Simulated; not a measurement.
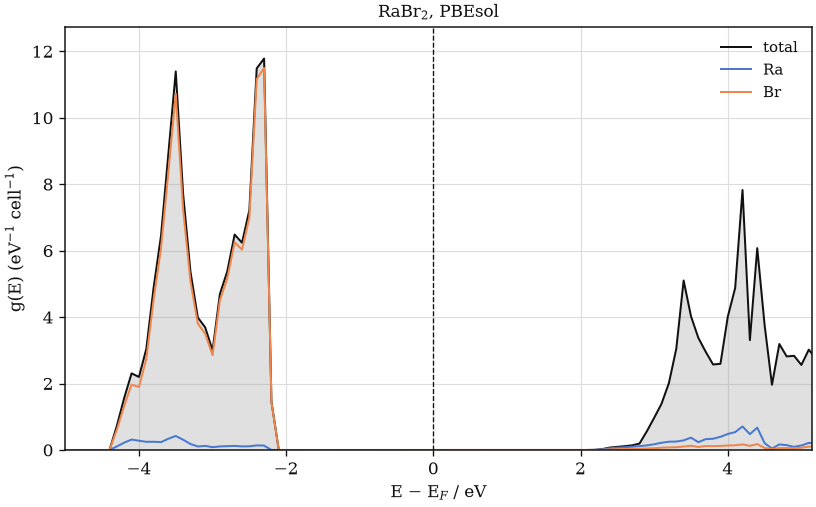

Write a caption that states what the plot shows.

Density of states of RaBr₂, space group Fm-3m, 3 atoms in the cell, fluorite type. Level of theory: DFT PBEsol, scalar-relativistic, plane waves, PAW, no spin polarisation, 6×6×6 k mesh, 600 eV cutoff, Gaussian smearing of 0.05 eV. Energies are counted from the Fermi level. The partial curves are projected on Löwdin-orthogonalised atomic shells; they sum to less than the total at higher energies, where shells without a projector contribute.

There is a gap; over the k points computed it is 4.27 eV. By projected weight, the top eV of the valence band is Br almost alone. The upper group of valence states starts about 2.2 eV under the valence-band top (which lies at −2.1 eV on this axis), with a gap beneath it; it holds about 12 electrons a cell.

The structure was built from a prototype or by substitution, so it need not be a known phase. Spin-orbit coupling is left out, which matters for Ra.

Timing: a run of the PBEsol single point behind this (3 atoms in its input) took 4.9 s of wall time on 4 threads of Arm Neoverse V2, with a peak memory of 0.74 GiB. The host was shared, so the time is rough. The program was a development build.
